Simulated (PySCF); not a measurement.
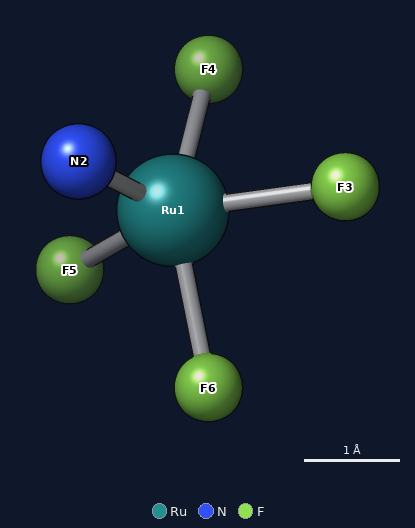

*The starting structure (ball-and-stick view, seen at a tilt; atoms are numbered from 1 in the order of the input). Sticks mark near contacts.*

Bond lengths as drawn: F–Ru 1.92 Å and N–Ru 1.64 Å.

## RuNF4 (charge −1): geometry relaxation

RuNF4, charge −1, computed with BP86-D3(BJ)/ma-def2-SVP geometry optimisation, gas phase (PySCF 2.14.0).

### Log
```
step   0  E = -548.98974154  max force = 0.036626
step   1  E = -548.98695857  max force = 0.025746
step   2  E = -548.99062885  max force = 0.012422
step   3  E = -548.99147565  max force = 0.002613
step   4  E = -548.99153756  max force = 0.001795
step   5  E = -548.99157264  max force = 0.001168
step   6  E = -548.99163938  max force = 0.002172
step   7  E = -548.99169211  max force = 0.002664
step   8  E = -548.99175952  max force = 0.002070
step   9  E = -548.99178941  max force = 0.000568
step  10  E = -548.99179196  max force = 0.000265
optimisation converged
```

### Trajectory as extended XYZ (Å, eV, eV/Å), 11 frames, from step=0 to step=10
```
6
Properties=species:S:1:pos:R:3:forces:R:3 step=0 energy=-14938.77178
Ru    0.0009    0.0005    0.1243    0.0116   0.0046   1.8834
N     0.0046    0.0017    1.7612   -0.0089  -0.0085  -1.7900
F     1.8268    0.0086   -0.4767    0.3368   0.0028  -0.0316
F    -0.0080    1.8226   -0.4876   -0.0031   0.3260  -0.0210
F    -1.8268   -0.0097   -0.4721   -0.3350   0.0072  -0.0265
F     0.0089   -1.8197   -0.4923   -0.0014  -0.3320  -0.0143
6
Properties=species:S:1:pos:R:3:forces:R:3 step=1 energy=-14938.69605
Ru    0.0018    0.0086    0.1267   -0.1272  -1.3239  -0.5689
N    -0.0592   -0.6319    1.5960    0.0897   0.8394   0.2723
F     1.8698    0.1781   -0.3849   -0.0510   0.0073   0.1017
F     0.0115    1.9332   -0.0283   -0.0102   0.1580   0.3222
F    -1.8431    0.1843   -0.4704    0.0820   0.0199   0.0625
F     0.0263   -1.6690   -0.8818    0.0166   0.2993  -0.1898
6
Properties=species:S:1:pos:R:3:forces:R:3 step=2 energy=-14938.79592
Ru    0.0005   -0.0139    0.1051   -0.0918  -0.6388  -0.1426
N    -0.0522   -0.5441    1.6167    0.0704   0.3723   0.0130
F     1.8688    0.1586   -0.3986   -0.0599  -0.0275   0.0305
F     0.0073    1.9185    0.0382   -0.0072   0.0796   0.1322
F    -1.8427    0.1652   -0.4898    0.0832  -0.0260   0.0142
F     0.0255   -1.6810   -0.9143    0.0053   0.2404  -0.0473
6
Properties=species:S:1:pos:R:3:forces:R:3 step=3 energy=-14938.81897
Ru   -0.0039   -0.0281    0.0921    0.0565  -0.0426   0.0378
N    -0.0270   -0.4833    1.6246   -0.0410  -0.0464   0.1344
F     1.8607    0.1370   -0.4093    0.0247   0.0086  -0.0504
F    -0.0032    1.9095    0.0944   -0.0145   0.0651  -0.0416
F    -1.8431    0.1368   -0.5000   -0.0172  -0.0090  -0.0157
F     0.0237   -1.6686   -0.9446   -0.0086   0.0243  -0.0646
6
Properties=species:S:1:pos:R:3:forces:R:3 step=4 energy=-14938.82065
Ru    0.0006   -0.0300    0.0976   -0.0498  -0.0192   0.0923
N    -0.0352   -0.4894    1.6316    0.0342   0.0004  -0.0310
F     1.8618    0.1418   -0.4205   -0.0077   0.0027   0.0048
F    -0.0068    1.9113    0.0979    0.0079  -0.0097  -0.0229
F    -1.8394    0.1308   -0.4955    0.0030  -0.0025  -0.0070
F     0.0262   -1.6612   -0.9538    0.0124   0.0283  -0.0362
6
Properties=species:S:1:pos:R:3:forces:R:3 step=5 energy=-14938.82160
Ru   -0.0007   -0.0312    0.1016   -0.0088  -0.0109   0.0528
N    -0.0279   -0.5007    1.6333    0.0136   0.0163  -0.0601
F     1.8594    0.1479   -0.4190   -0.0083   0.0076   0.0148
F    -0.0119    1.9112    0.1001   -0.0025  -0.0404   0.0001
F    -1.8420    0.1255   -0.4895    0.0019  -0.0006   0.0120
F     0.0303   -1.6493   -0.9692    0.0040   0.0281  -0.0197
6
Properties=species:S:1:pos:R:3:forces:R:3 step=6 energy=-14938.82342
Ru   -0.0015   -0.0367    0.1100    0.0408   0.0486  -0.1117
N    -0.0079   -0.5383    1.6309   -0.0212  -0.0027  -0.0162
F     1.8542    0.1737   -0.4138    0.0093   0.0102   0.0324
F    -0.0334    1.9043    0.1228   -0.0110  -0.0441   0.0444
F    -1.8480    0.1084   -0.4684   -0.0148  -0.0056   0.0432
F     0.0439   -1.6081   -1.0242   -0.0030  -0.0064   0.0080
6
Properties=species:S:1:pos:R:3:forces:R:3 step=7 energy=-14938.82486
Ru   -0.0016   -0.0408    0.1115    0.0650   0.0609  -0.1370
N     0.0065   -0.5725    1.6222   -0.0431  -0.0041  -0.0233
F     1.8530    0.1990   -0.4055    0.0143   0.0086   0.0289
F    -0.0532    1.8974    0.1526   -0.0136  -0.0241   0.0566
F    -1.8540    0.0942   -0.4516   -0.0160  -0.0120   0.0490
F     0.0565   -1.5739   -1.0720   -0.0066  -0.0293   0.0258
6
Properties=species:S:1:pos:R:3:forces:R:3 step=8 energy=-14938.82669
Ru   -0.0003   -0.0427    0.1066    0.0493   0.0433  -0.1064
N     0.0124   -0.6004    1.6073   -0.0356  -0.0174   0.0028
F     1.8553    0.2235   -0.3956    0.0111   0.0030   0.0087
F    -0.0706    1.8915    0.1870   -0.0107   0.0157   0.0423
F    -1.8589    0.0822   -0.4398   -0.0105  -0.0146   0.0265
F     0.0693   -1.5508   -1.1083   -0.0036  -0.0300   0.0261
6
Properties=species:S:1:pos:R:3:forces:R:3 step=9 energy=-14938.82750
Ru    0.0018   -0.0412    0.0979    0.0007  -0.0020  -0.0008
N     0.0091   -0.6157    1.5920   -0.0008  -0.0168   0.0045
F     1.8595    0.2420   -0.3897   -0.0037   0.0016  -0.0123
F    -0.0832    1.8903    0.2181   -0.0031   0.0292   0.0091
F    -1.8613    0.0727   -0.4370    0.0015  -0.0056  -0.0105
F     0.0814   -1.5449   -1.1239    0.0053  -0.0064   0.0100
6
Properties=species:S:1:pos:R:3:forces:R:3 step=10 energy=-14938.82757
Ru    0.0022   -0.0407    0.0970   -0.0096  -0.0015   0.0098
N     0.0084   -0.6198    1.5893    0.0084  -0.0076   0.0040
F     1.8587    0.2485   -0.3913   -0.0060   0.0049  -0.0082
F    -0.0880    1.8915    0.2258   -0.0026   0.0091   0.0036
F    -1.8610    0.0679   -0.4388    0.0051   0.0002  -0.0136
F     0.0870   -1.5440   -1.1247    0.0048  -0.0050   0.0044
```

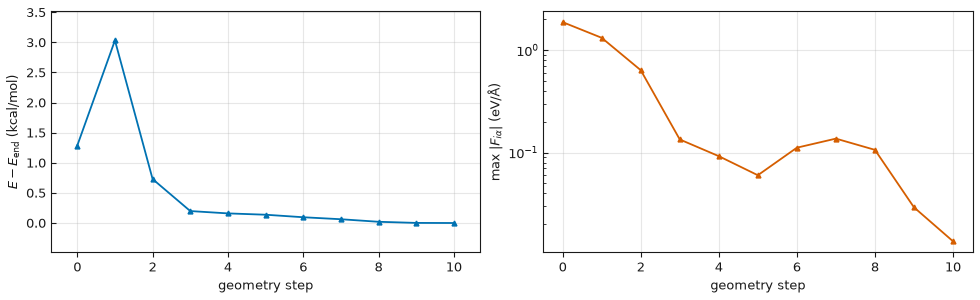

*Progress of the relaxation, step by step (steps are counted from 0).*

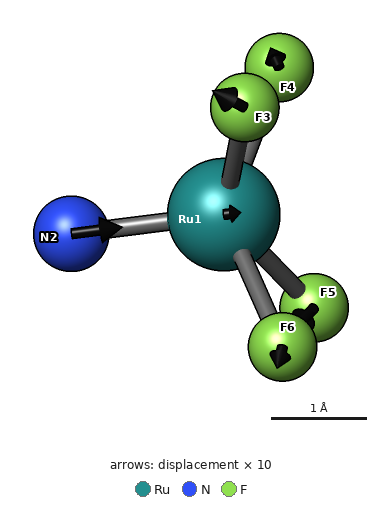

*The starting structure with the displacements as black arrows, magnified 10 times (ball-and-stick view, seen at an oblique angle). The two geometries are laid on each other by the best rigid fit.*

The atom that moves furthest after the best rigid fit is N2 (0.056 Å). Largest moves by element: N 0.056 Å, F 0.047 Å, Ru 0.020 Å. Among the contacts that change: Ru1–N2 1.637 → 1.601 Å, Ru1–F3 1.922 → 1.941 Å. Among the angles that change: F3–Ru1–F5 143.7° → 147.1°, F4–Ru1–F6 142.7° → 144.8°. After 10 geometry steps the energy has fallen by 1.29 kcal/mol. The largest force component goes from 1.9 to 0.014 eV/Å. (Atoms are counted from 1 in the order of the input.)

The run was set up as follows.

### Input file
```
{"job": {"xc": "BP86", "basis": "ma-def2-SVP", "d3": "d3bj", "grid": 1, "kind": "geom"}, "charge": -1, "multiplicity": 1}
Ru     0.000864     0.000533     0.124325
N      0.004555     0.001702     1.761216
F      1.826758     0.008601    -0.476721
F     -0.008046     1.822559    -0.487645
F     -1.826746    -0.009751    -0.472068
F      0.008860    -1.819673    -0.492256
```

The first line tells a small driver script what to run in PySCF; the rest is the geometry in Å.

Launched with:
```bash
OMP_NUM_THREADS=1 python <driver script> task.json out
```

### Key numbers

```json
{"quantity": "outcome", "value": "converged"}
{"quantity": "total energy", "value": "−548.991792 hartree"}
{"quantity": "point group", "value": "C4v"}
{"quantity": "hardware", "value": "1 CPU thread, shared host"}
{"quantity": "wall time", "value": "91 s"}
{"quantity": "peak memory", "value": "0.46 GiB"}
```

The run takes a singlet; with an open-shell metal another spin state may lie lower.

Hardware: one thread of Arm Neoverse V1. The machine was shared with other jobs.
